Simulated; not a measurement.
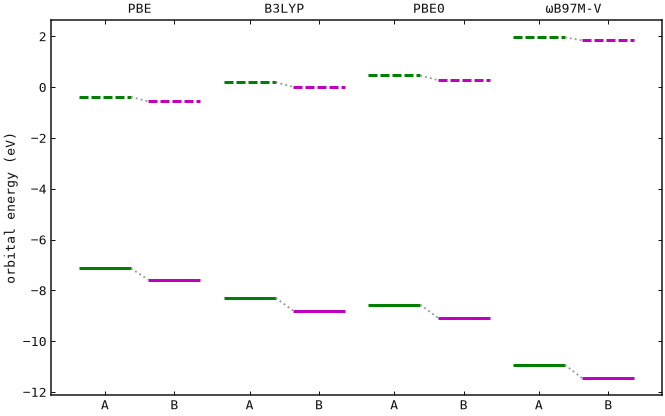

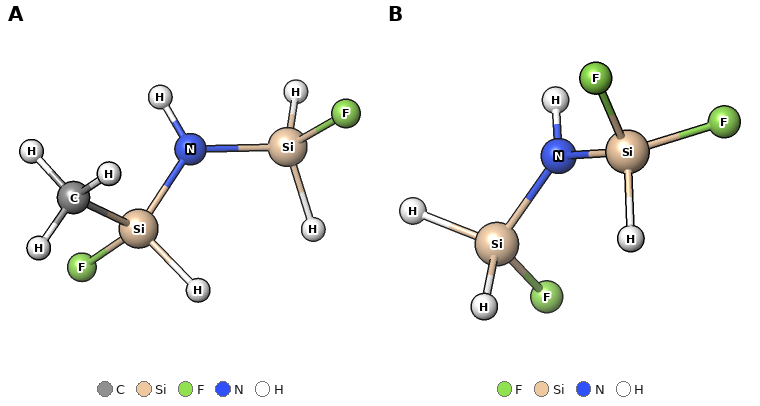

One change: A, CH₇F₂NSi₂ (SMILES C[Si@@H](F)N[SiH2]F), becomes B, Si₂NH₄F₃ (SMILES F[SiH2]N[SiH](F)F). CH₃ on Si is replaced by F. HOMO (solid) and LUMO (dashed) computed in def2-TZVPP at PBE0-D4/def2-TZVP geometries, both minima by their frequencies, gas phase. Empty levels above zero depend strongly on the basis.

Question: What does the change do to HOMO and LUMO?

Answer: PBE: the HOMO falls by 0.45 eV, the LUMO falls by 0.19 eV, and the separation goes from 6.75 to 7.02 eV. B3LYP: the HOMO falls by 0.50 eV, the LUMO falls by 0.18 eV, and the separation goes from 8.49 to 8.81 eV. PBE0: the HOMO falls by 0.51 eV, the LUMO falls by 0.18 eV, and the separation goes from 9.02 to 9.35 eV. ωB97M-V: the HOMO falls by 0.53 eV, the LUMO falls by 0.12 eV, and the separation goes from 12.89 to 13.30 eV.

Question: Do the functionals agree on the effect?

Answer: They agree on the direction for both levels; the HOMO shift lies between −0.53 and −0.45 eV and the LUMO shift between −0.19 and −0.12 eV, while the separations themselves differ by up to 6.3 eV between functionals.

Caveats: one conformer of each flexible molecule.
